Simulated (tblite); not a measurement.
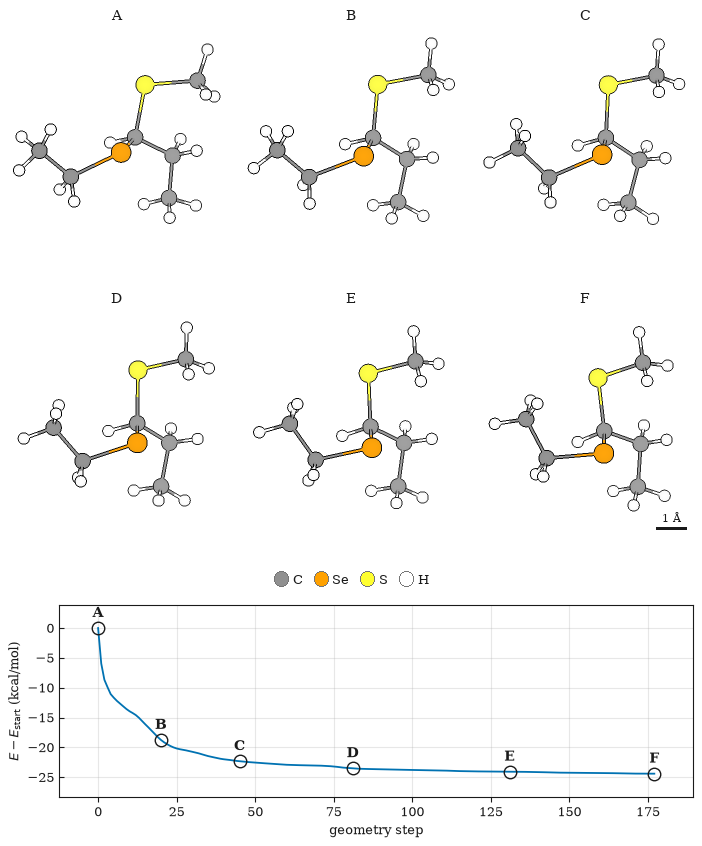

Frames of a relaxation of C6H14SSe, marked on the history of the run. The picture is a ball-and-stick view, seen at a tilt.

Method: tblite 0.8.0, GFN2-xTB geometry optimisation, gas phase. 

Describe the path.

Answer. The atom that moves furthest after the best rigid fit is an H atom (1.59 Å). By element the largest moves are H 1.59 Å, C 0.93 Å, Se 0.79 Å, S 0.61 Å. Some distances before and after: C–Se 1.928 → 2.002 Å, C–Se 1.909 → 1.969 Å, C–H 1.113 → 1.085 Å, C–C 1.499 → 1.523 Å. Bond angles that change, for instance: C–Se–C 114.8° → 98.4°, C–C–S 104.9° → 112.6°, Se–C–H 113.5° → 106.5°. Among other motions, groups turn about C–Se by about 35°, C–Se by about 30°, C–S by about 30°. After 177 geometry steps the energy has fallen by 24.4 kcal/mol. Cost: 1.3 s on 1 thread of Arm Neoverse V2, on a shared host. From step 0 to 20: an H atom moves most (0.45 Å), energy −18.8 kcal/mol. From step 20 to 45: an H atom moves most (0.61 Å), energy −3.57 kcal/mol. From step 45 to 81: H atoms move most (0.42 Å), energy −1.18 kcal/mol. From step 81 to 131: an H atom moves most (0.48 Å), energy −0.58 kcal/mol. From step 131 to 177: an H atom moves most (0.39 Å), energy −0.33 kcal/mol.

```tsv
step	E − E(0), kcal/mol
0	0.00
1	-5.95
2	-8.67
3	-9.91
4	-11.07
5	-11.68
6	-12.22
7	-12.66
8	-13.12
9	-13.57
10	-13.94
19	-18.28
28	-20.51
36	-21.58
45	-22.32
54	-22.71
63	-22.97
72	-23.10
80	-23.47
89	-23.66
98	-23.77
107	-23.85
115	-23.98
124	-24.04
133	-24.09
142	-24.17
151	-24.26
159	-24.30
168	-24.38
177	-24.41
```
